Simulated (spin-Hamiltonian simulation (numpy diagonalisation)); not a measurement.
# Energy levels of V²⁺ in a magnetic field

Levels of a spin Hamiltonian for V²⁺ with the field along z. Spin S = 3/2; g = 1.9626; D = −933 MHz; E = −93.3 MHz.

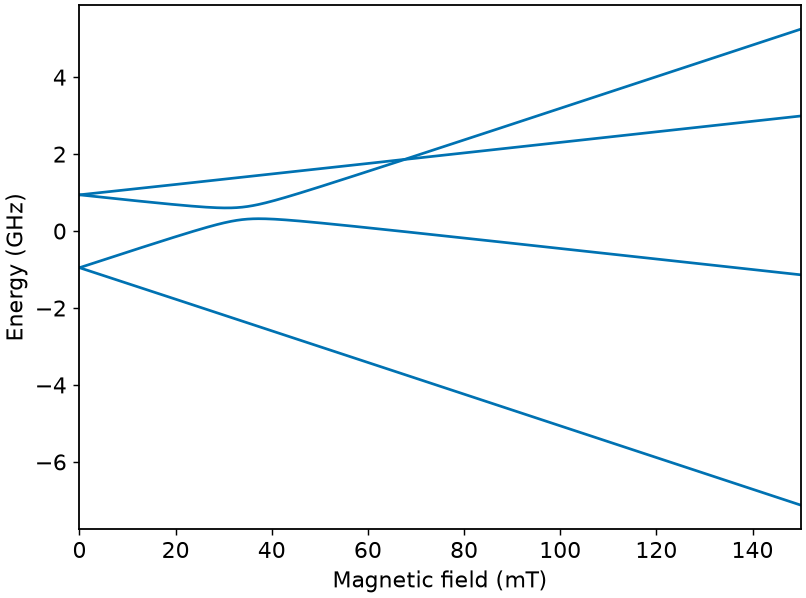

The diagram has 4 levels: 2S + 1 = 4 for the electron spin; the nucleus is left out. At zero field they fall into two groups, 1890 MHz apart. The splitting is the zero-field splitting of the electron spin. No allowed transition of 9.4 GHz occurs in this range of field. Levels 2 and 3, counted from below, come closest at 34.0 mT, where 323 MHz still part them. Levels 3 and 4, counted from below, cross at 68 mT.

Unless a measurement is named, the values are calculated.
